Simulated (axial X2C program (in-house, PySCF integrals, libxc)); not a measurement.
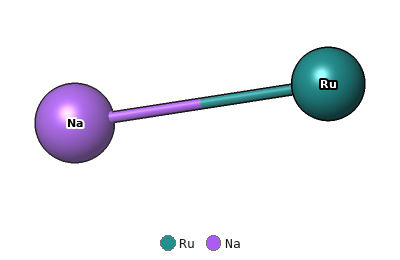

**Figure 1.** The molecule at the reference distance of 2.929 Å.

Relativistic diatomic calculation, with input and output: RuNa⁻

- system: RuNa⁻, single determinant with Ω = 4.
- method: HF, two-component X2C with atomic mean-field Coulomb and Gaunt terms, Ru dyall-acv3z, Na dyall-av3z (cores contracted) (axial X2C program (in-house, PySCF integrals, libxc))

Input:
```
{"zs": [44, 11], "q": -1, "bas": ["dyall-acv3z", "dyall-av3z"], "levels": ["PBE0", "HF", "BLYP"], "cc": true, "r0": 2.8, "thr": -1.0, "nmax": 90, "npts": 10, "nst": 2, "ntry": 6}
```

The line is the task of a batch: nuclear charges, charge, bases, the levels to run, a first guess of the distance and further settings. This report covers HF with spin-orbit coupling. The log is that of the reference distance 2.929 Å.

Hardware: 1 thread of Arm Neoverse V1, 24 GiB of memory available, shared host.

The run was one of a batch that the task file lists, launched with:
```bash
python <driver script> task.json out
```

The program's output:
```
two-component X2C + atomic mean field  HF
basis functions 235  fitting functions 1107  grid points 5088
iter        total energy     max residual
   1      -4688.241874389     2.80e-01
   2      -4688.268640803     4.17e-03
   3      -4688.270559961     1.81e-03
   4      -4688.271108264     1.38e-03
   5      -4688.271320990     1.13e-03
   6      -4688.271463467     1.00e-03
   7      -4688.271674557     6.71e-04
   8      -4688.271808164     3.43e-04
   9      -4688.271864370     2.30e-04
  10      -4688.271884094     2.24e-04
  11      -4688.271896167     2.16e-04
  12      -4688.271903213     2.10e-04
  13      -4688.271912790     1.99e-04
  14      -4688.271930822     1.69e-04
  15      -4688.271943430     1.36e-04
  16      -4688.271951319     1.04e-04
  17      -4688.271955056     7.88e-05
  18      -4688.271957443     5.60e-05
  19      -4688.271958787     3.82e-05
  20      -4688.271959823     2.36e-05
  21      -4688.271960248     1.48e-05
  22      -4688.271960378     8.14e-06
  23      -4688.271960418     3.47e-06
  24      -4688.271960424     1.85e-06
  25      -4688.271960425     1.03e-06
converged
one-electron -6652.97980959  Coulomb 2026.13487206  exact exchange -146.61699408  xc functional 0.00000000  nuclear repulsion 87.44341758  atomic mean-field constant -2.25344639
correlated 10  virtual 346  natural virtual 90  E(MP2) -0.235206720  MP2 remainder -0.012346808
iter   CCSD correlation   residual
   1     -0.220751560   1.49e-01
   2     -0.228426463   7.74e-02
   3     -0.230875289   4.30e-02
   4     -0.231772912   2.13e-02
   5     -0.232234458   9.82e-03
   6     -0.232326398   4.84e-03
   7     -0.232335452   2.26e-03
   8     -0.232376343   1.27e-03
   9     -0.232374394   6.64e-04
  10     -0.232383184   3.07e-04
  11     -0.232380570   1.38e-04
  12     -0.232380227   8.29e-05
  13     -0.232380044   5.47e-05
  14     -0.232379804   3.67e-05
  15     -0.232380003   2.52e-05
  16     -0.232380108   1.51e-05
  17     -0.232380102   8.78e-06
(T) -0.012997691203714  T1 0.0809  D1 0.1990  max T2 0.066
```

The points of the curve:

```tsv
R (Å)	E (hartree)	dipole (D; origin at the first atom, positive when the second is positive)	highest filled (eV)	lowest empty (eV)
2.753	−4688.266981	−12.26	−0.52	1.51
2.841	−4688.269803	−12.13	−0.56	1.52
2.929	−4688.271960	−12.03	−0.61	1.52
3.031	−4688.273807	−11.93	−0.66	1.52
3.134	−4688.275084	−11.86	−0.70	1.53
3.266	−4688.276089	−11.83	−0.76	1.53
```

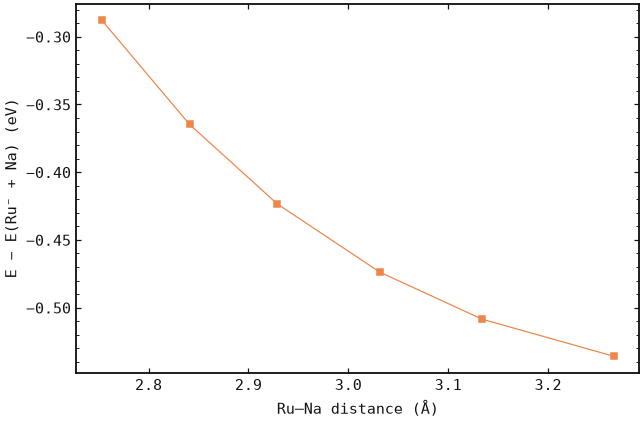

**Figure 2.** Energy at 6 bond lengths, for one set of occupations held fixed; the line joins the points. The lowest point is at 3.27 Å, the end of the range, so no minimum is bracketed. The lowest point lies 0.54 eV below Ru⁻ + Na.

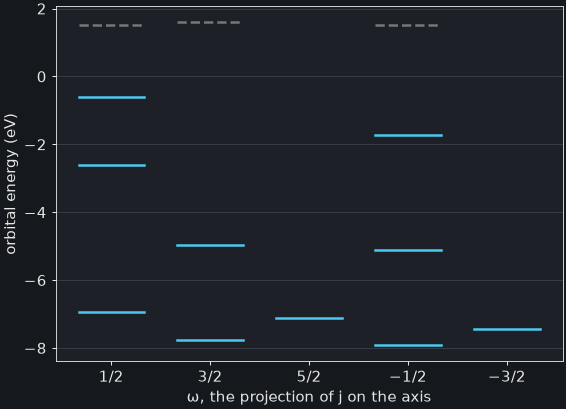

**Figure 3.** Orbital energies near the frontier at 2.93 Å, filled (solid) and empty (dashed). The highest filled spinor (1/2; 37 % Na p, 35 % Na s) lies at −0.61 eV, the lowest empty one (1/2; 49 % Na s, 26 % Na p) at 1.52 eV.

Summary:

| quantity | value |
| --- | --- |
| outcome | converged |
| wall time | 8 s |

Remarks:

Hartree–Fock lacks correlation, so it usually binds too weakly. To bear in mind: 6 of the 10 points asked for were kept.
